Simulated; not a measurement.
Single-point calculation, with input and output: MoH$_{2}$O$_{4}$ (charge +1)

System: MoH$_{2}$O$_{4}$, charge +1, multiplicity 2.
Method: HF/STO-3G, UHF.

The geometry was optimised with HF/STO-3G.

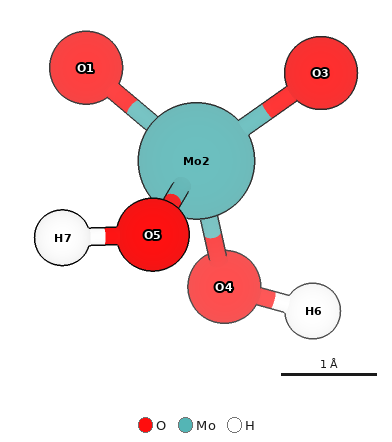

**Figure 1.** The structure as given in the input (ball-and-stick view, seen at a tilt; atoms are numbered from 1 in the order of the input). Sticks mark near contacts. Bond lengths as drawn: H–O 0.98 Å and Mo–O 1.62 to 1.84 Å.

### Input file
```yaml
crystal:
  periodic: [false, false, false]
  atoms:
    - {symbol: O, position_ang: [0.068535, -1.861043, -0.187514]}
    - {symbol: Mo, position_ang: [0.096021, -0.290242, 0.218619]}
    - {symbol: O, position_ang: [0.619036, -0.217292, 1.752976]}
    - {symbol: O, position_ang: [-1.602855, 0.386052, 0.024056]}
    - {symbol: O, position_ang: [1.248433, 0.685276, -0.831009]}
    - {symbol: H, position_ang: [-1.939618, 0.989594, 0.721751]}
    - {symbol: H, position_ang: [1.510448, 0.307675, -1.698889]}
basis:
  gaussian:
    orbitals: STO-3G
total_charge: 1
magnetization:
  spin_polarized: true
  initial_magnetization: 1
hamiltonian:
  xc: hf
```

Run as:
```bash
dft run in.yaml --threads 1 --pin off --max-ram 3480MiB --events-out events.jsonl --progress --plain --runs-dir runs
```

### Output
```
Functional definition: HF
  name "HF"
  exchange = exact_x
  correlation = 0
653 factors; integrals over basis functions are off by at most 3.3e-4 eV
mean field evaluation 1: about -115158.7622 eV, gradient 4.2e1 eV
mean field evaluation 2: about -115158.8506 eV, gradient 4.2e1 eV
mean field evaluation 4: about -115169.6742 eV, gradient 4.6e0 eV
mean field evaluation 8: about -115170.2944 eV, gradient 4.3e-1 eV
mean field evaluation 16: about -115170.3099 eV, gradient 2.3e-5 eV
mean field evaluation 32: about -115170.3076 eV, gradient 3.3e-1 eV
mean field evaluation 64: about -115164.1517 eV, gradient 1.7e1 eV
mean field evaluation 96: about -115166.7153 eV, gradient 1.9e0 eV
mean field evaluation 128: about -115160.4112 eV, gradient 2.7e1 eV
mean field evaluation 160: about -115169.4310 eV, gradient 1.3e0 eV
mean field -115170.30991235 eV, -4232.4308240391 hartree, gradient 2.3e-5 eV, S^2 1.111027; 1 other end points of the search recorded, 0 dependent functions left out
reference -115170.30991235 eV, -4232.4308240391 hartree; 38, 37 occupied and 11, 12 virtual orbitals, 653 factors
Total energy: -115170.30991235 eV, -4232.4308240391 hartree
```

### Results in brief

```json
{"quantity": "outcome", "value": "converged"}
{"quantity": "total energy", "value": "−4232.430824 hartree"}
{"quantity": "basis functions", "value": "49"}
{"quantity": "⟨S²⟩", "value": "1.111"}
{"quantity": "SCF solution under orbital rotations", "value": "stable"}
{"quantity": "hardware", "value": "1 thread of Arm Neoverse V1, 24 GiB of memory available, shared host"}
{"quantity": "wall time", "value": "6.3 s"}
{"quantity": "peak memory", "value": "0.15 GiB"}
```

### Notes

⟨S²⟩ is 1.11 against 0.75 for a pure state: the solution is spin-contaminated.
